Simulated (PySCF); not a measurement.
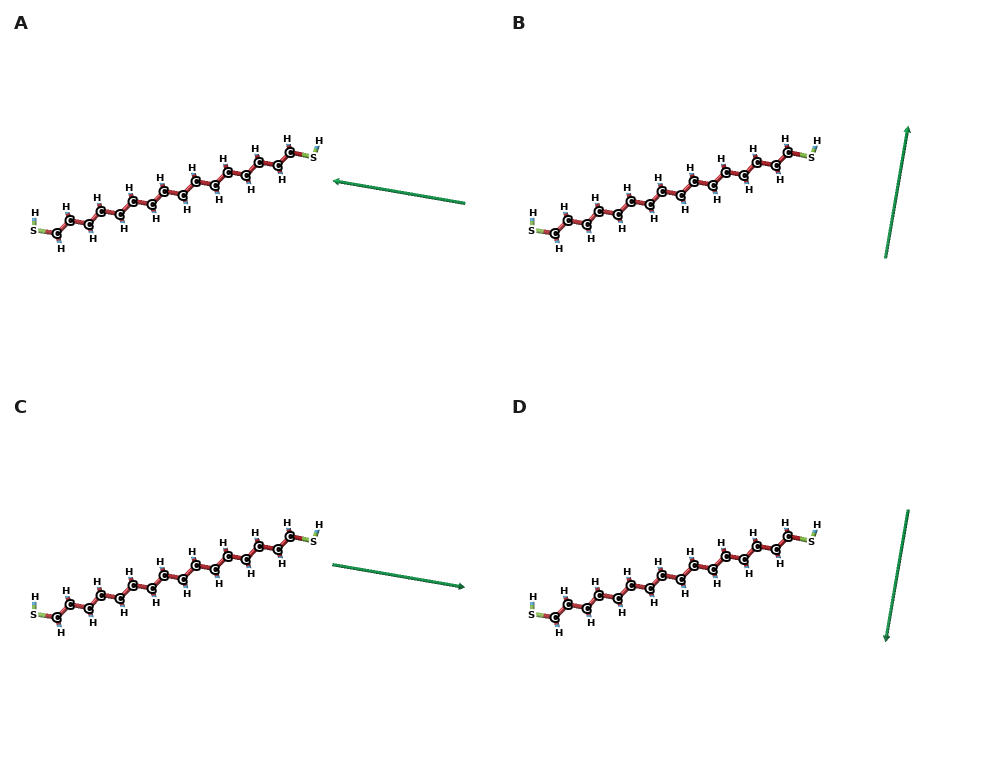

The same molecule four times, each with an arrow. The computed structure is the end point of a GFN2-xTB optimisation. No frequency run is at hand to confirm it as a minimum. Properties computed with ωB97X-D/6-31G*, gas phase (PySCF 2.14.0).

Question: Which arrow points along the dipole moment, from the negative to the positive end?

Answer: B. The dipole moment is 1.91 D.

Run time: the PySCF run behind this (36 atoms in its input) took 3.2 min of wall time on one thread of Arm Neoverse N1, with a peak memory of 0.58 GiB. The host was shared, so the time is rough.
